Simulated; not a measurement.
## Electronic structure of AlBH₄O₂···H₂O in real space

Input file:

```
crystal:
  periodic: [false, false, false]
  atoms:
    - { symbol: B, position_ang: [0.077445, 0.629629, 0.080434] }
    - { symbol: O, position_ang: [-0.517482, -1.123638, 1.92602] }
    - { symbol: H, position_ang: [-1.402712, -1.313881, 1.582252] }
    - { symbol: O, position_ang: [1.333258, 0.275495, -0.32143] }
    - { symbol: H, position_ang: [1.34121, -0.408994, -0.999409] }
    - { symbol: H, position_ang: [-0.915022, 0.233838, -0.48521] }
    - { symbol: O, position_ang: [-0.016988, 1.583879, 1.077691] }
    - { symbol: Al, position_ang: [1.141826, 2.585795, 1.877368] }
    - { symbol: H, position_ang: [1.583647, 2.14542, 3.331527] }
    - { symbol: H, position_ang: [1.592333, 3.930959, 1.17793] }
    - { symbol: H, position_ang: [-0.604116, -0.196203, 2.247727] }
basis:
  gaussian: { orbitals: def2-SVP }
hamiltonian:
  xc: b3lyp
  dispersion: d4
relax:
  f_tol: 0.03
  max_steps: 50
output:
  orbitals: {}
```

Command:

```sh
dft run input.yaml --threads 2 --pin off --max-ram 3072MiB --backend cpu --events-out ev --progress --plain --runs-dir out
```

The fields are those of the run's last geometry, not of the input's.

Theory: RKS B3LYP-D4/def2-SVP.

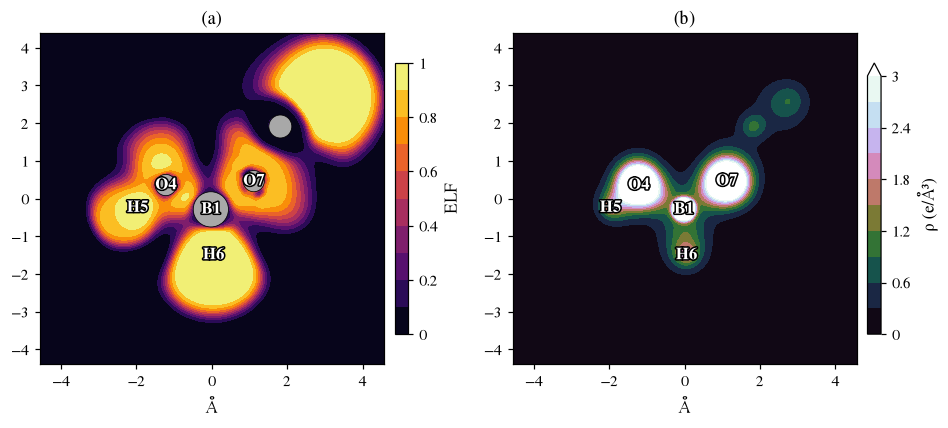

Figure 1. (a) ELF; (b) electron density on the plane of atoms H6, B1 and O7. Grey discs cover the atomic cores in the ELF map.

What does the map show?

Answer. The section cuts through B, O and H sites.
B–O (1.36 Å): ρ is about 2.1 e/Å³ halfway; the ELF peaks at about 0.90 between the atoms, as expected for a polar covalent bond.
O–H (0.96 Å): the density is about 3.7 e/Å³ at the midpoint; the ELF climbs to about 1 towards the hydrogen, as it does in any bond to H: an ordinary covalent bond to hydrogen.
B–H (1.21 Å): the density is about 1.2 e/Å³ at the midpoint; the ELF climbs to about 1 towards the hydrogen: an ordinary covalent bond to hydrogen.
The ELF also peaks beside O7 and O4, away from the bonds: lone-pair regions.

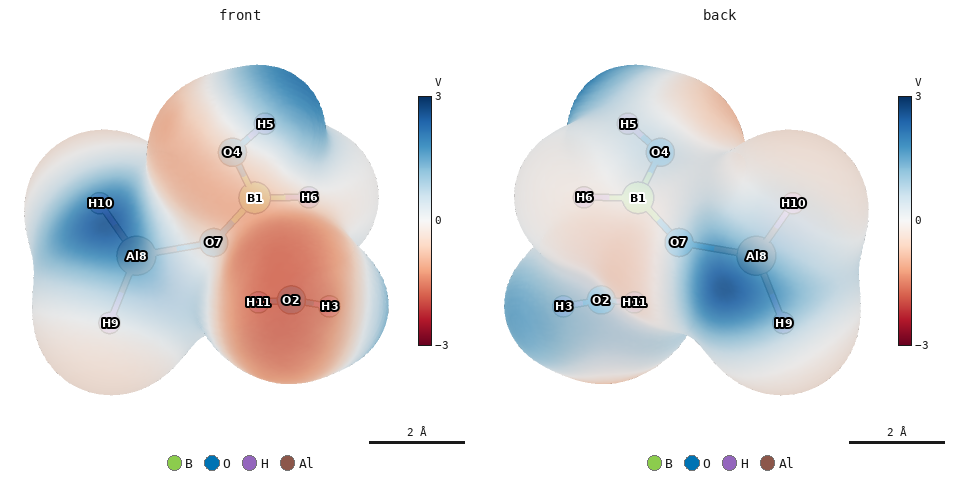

Figure 2. The electrostatic potential painted on the density surface at 0.001 e/bohr³, seen from the front and from behind; red is negative and blue positive.

Which sites attract a positive test charge, and which a negative one?

Answer. A positive charge is drawn to the negative regions and a negative charge to the positive ones. The most negative region (about −1.7 V, or −39 kcal/mol for a unit charge) lies over O2, the most positive (about +2.5 V, or +58 kcal/mol for a unit charge) over Al8. O2 is a likely acceptor of a hydrogen bond.

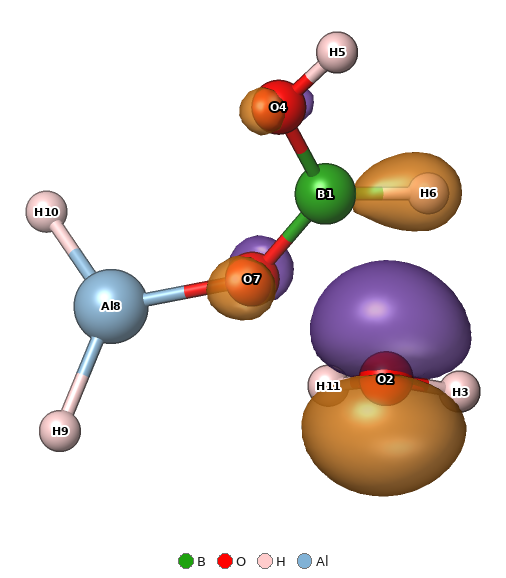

Figure 3. The HOMO at ±0.15 Å⁻³ᐟ² (orange and purple are the two phases), seen at a tilt.

Describe this orbital and give its energy.

Answer. Its weight (Hirshfeld) is mainly on O2 (about 75 %); largely a lone pair of O2. Its energy is −7.93 eV.

The B3LYP-D4/def2-SVP relaxation behind this (11 atoms in its input) needed 54 s of wall time on 2 threads of Arm Neoverse V2, with a peak memory of 0.21 GiB. The host was shared, and the program was a development build.
